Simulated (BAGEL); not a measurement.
# H3O+ (oxonium) at RI-MP2/aug-cc-pVTZ (density fitting with qzvpp-jkfit)

Aim: the energy change on altering one bond length of H3O+ (oxonium) at RI-MP2/aug-cc-pVTZ (density fitting with qzvpp-jkfit), from 2 runs. 

Program for the calculation: BAGEL 1.2.2.

## (1) Starting point

H3O+ has 4 atoms, charge +1, and is taken as a singlet. As SMILES, `[OH3+]`. The shape is that of a GFN2-xTB optimisation.

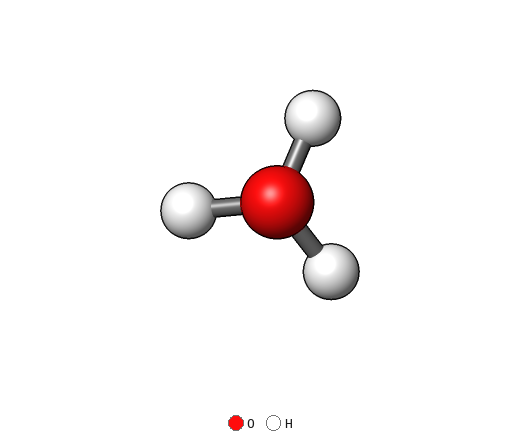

The structure, seen from a chosen angle (oxygen red, hydrogen white).

## (2) A single-point energy at RI-MP2/aug-cc-pVTZ (density fitting with qzvpp-jkfit)

Input file job.json:

```json
{ "bagel" : [

{
  "title" : "molecule",
  "basis" : "aug-cc-pvtz.json",
  "df_basis" : "qzvpp-jkfit",
  "angstrom" : "true",
  "geometry" : [
    { "atom" : "O", "xyz" : [       0.196050,      -0.061020,      -0.056900 ] },
    { "atom" : "H", "xyz" : [       0.214230,       0.919440,       0.016470 ] },
    { "atom" : "H", "xyz" : [      -0.413410,      -0.366620,      -0.765680 ] },
    { "atom" : "H", "xyz" : [       0.003130,      -0.491800,       0.806120 ] }
  ]
},

{
  "title" : "hf",
  "charge" : 1
},

{
  "title" : "mp2",
  "charge" : 1,
  "ncore" : 1
}

]}
```

The basis set aug-cc-pVTZ is read from a file made from the Basis Set Exchange's data (not shown).

Started as:

```bash
BAGEL_NUM_THREADS=1 BAGEL job.json > job.out
```

The log of the run:

```text
* using 1 threads per process

  ===============================================================
  ===============================================================

  *** Geometry ***

  { "atom" : "O", "xyz" : [      0.370481,     -0.115311,     -0.107525 ] },
  { "atom" : "H", "xyz" : [      0.404836,      1.737490,      0.031124 ] },
  { "atom" : "H", "xyz" : [     -0.781232,     -0.692811,     -1.446925 ] },
  { "atom" : "H", "xyz" : [      0.005915,     -0.929367,      1.523346 ] },

  Number of auxiliary basis functions:      131

  Since a DF basis is specified, we compute 2- and 3-index integrals:
    o Being stored without compression. Storage requirement is 0.014 GB

  Number of basis functions:      115
  Number of electrons      :       11

    * METHOD: MOLECULE                             0.10

  *** RHF ***

  === Nuclear Repulsion ===
    13.8867713276

      * DIIS with orbital gradients will be used.

  === RHF iteration (aug-cc-pvtz.json) ===
      0        -76.05031249          0.03569382           0.01
      1        -76.24368214          0.02272934           0.02
      2        -76.33839386          0.00173168           0.02
      3        -76.33921807          0.00031489           0.02
      4        -76.33924941          0.00005578           0.02
      5        -76.33925075          0.00001108           0.02
      6        -76.33925081          0.00000259           0.02
      7        -76.33925081          0.00000075           0.02
      8        -76.33925081          0.00000026           0.02
      9        -76.33925081          0.00000005           0.02
     10        -76.33925081          0.00000001           0.02
    * SCF iteration converged.

    * Permanent dipole moment:
           (    0.555147,    -0.172757,    -0.161154) a.u.

    * METHOD: HF                                   0.38

  *** RHF ***

  === Nuclear Repulsion ===
    13.8867713276

      * DIIS with orbital gradients will be used.

  === RHF iteration (aug-cc-pvtz.json) ===
      0        -76.33925081          0.00000000           0.02
    * SCF iteration converged.

    * Permanent dipole moment:
           (    0.555147,    -0.172757,    -0.161154) a.u.

  === DF-MP2 calculation ===

    * freezing 1 orbital
    * 3-index integral transformation done
    * assembly done

      MP2 correlation energy:   -0.2607610179      0.01

      MP2 total energy:        -76.6000118297

    * METHOD: MP2                                  0.07

  ===============================================================
```

Run time: 1.1 s. Hardware: 1 thread of Intel Xeon at 2.50GHz (Skylake/Cascade Lake), shared host; peak memory 0.08 GiB.

## (3) The distorted shape, same level

Input file job.json:

```json
{ "bagel": [

{
  "title": "molecule",
  "basis": "aug-cc-pvtz.json",
  "df_basis": "qzvpp-jkfit",
  "angstrom": true,
  "geometry": [
    { "atom": "O", "xyz": [       0.287479,      -0.015175,       0.049429 ] },
    { "atom": "H", "xyz": [       0.305659,       0.965285,       0.122799 ] },
    { "atom": "H", "xyz": [      -0.413410,      -0.366620,      -0.765680 ] },
    { "atom": "H", "xyz": [       0.094559,      -0.445955,       0.912449 ] }
  ]
},

{
  "title": "hf",
  "charge": 1
},

{
  "title": "mp2",
  "charge": 1,
  "ncore": 1
}

]}
```

The basis set aug-cc-pVTZ is read from a file made from the Basis Set Exchange's data (not shown).

Started as:

```bash
BAGEL_NUM_THREADS=1 BAGEL job.json > job.out
```

The log of the run:

```text
* using 1 threads per process

  ===============================================================
  ===============================================================

  *** Geometry ***

  { "atom" : "O", "xyz" : [      0.543257,     -0.028677,      0.093407 ] },
  { "atom" : "H", "xyz" : [      0.577612,      1.824124,      0.232056 ] },
  { "atom" : "H", "xyz" : [     -0.781232,     -0.692811,     -1.446925 ] },
  { "atom" : "H", "xyz" : [      0.178691,     -0.842733,      1.724279 ] },

  Number of auxiliary basis functions:      131

  Since a DF basis is specified, we compute 2- and 3-index integrals:
    o Being stored without compression. Storage requirement is 0.014 GB

  Number of basis functions:      115
  Number of electrons      :       11

    * METHOD: MOLECULE                             0.12

  *** RHF ***

  === Nuclear Repulsion ===
    13.2793016152

      * DIIS with orbital gradients will be used.

  === RHF iteration (aug-cc-pvtz.json) ===
      0        -76.02913090          0.03471246           0.02
      1        -76.21076085          0.02388963           0.02
      2        -76.31919059          0.00180552           0.02
      3        -76.32016978          0.00034440           0.03
      4        -76.32021222          0.00006225           0.03
      5        -76.32021407          0.00001347           0.03
      6        -76.32021417          0.00000322           0.03
      7        -76.32021417          0.00000092           0.03
      8        -76.32021417          0.00000034           0.03
      9        -76.32021417          0.00000007           0.03
     10        -76.32021417          0.00000002           0.02
     11        -76.32021417          0.00000000           0.02
    * SCF iteration converged.

    * Permanent dipole moment:
           (    0.646038,    -0.117018,    -0.037287) a.u.

    * METHOD: HF                                   0.43

  *** RHF ***

  === Nuclear Repulsion ===
    13.2793016152

      * DIIS with orbital gradients will be used.

  === RHF iteration (aug-cc-pvtz.json) ===
      0        -76.32021417          0.00000000           0.02
    * SCF iteration converged.

    * Permanent dipole moment:
           (    0.646038,    -0.117018,    -0.037287) a.u.

  === DF-MP2 calculation ===

    * freezing 1 orbital
    * 3-index integral transformation done
    * assembly done

      MP2 correlation energy:   -0.2655130516      0.02

      MP2 total energy:        -76.5857272244

    * METHOD: MP2                                  0.09

  ===============================================================
```

Wall time 1.1 s (1 thread of Intel Xeon at 2.50GHz (Skylake/Cascade Lake), shared host); peak memory 0.08 GiB.

## (4) Results

At RI-MP2/aug-cc-pVTZ (density fitting with qzvpp-jkfit), 1 core orbital frozen:

| quantity | value |
| --- | --- |
| first shape: total energy | -76.60001 Eh |
| first shape: correlation energy (1 core orbital frozen) | -260.8 mEh |
| distorted shape: total energy | -76.58573 Eh |
| distorted shape: correlation energy (1 core orbital frozen) | -265.5 mEh |
| energy change with the O1–H3 bond stretched from 0.983 to 1.131 Å | 0.389 eV |

What this shows: With the O1–H3 bond stretched from 0.983 to 1.131 Å the energy rises by 0.39 eV (37.5 kJ/mol). The first shape isn't relaxed at this level, so the change isn't measured from a minimum.
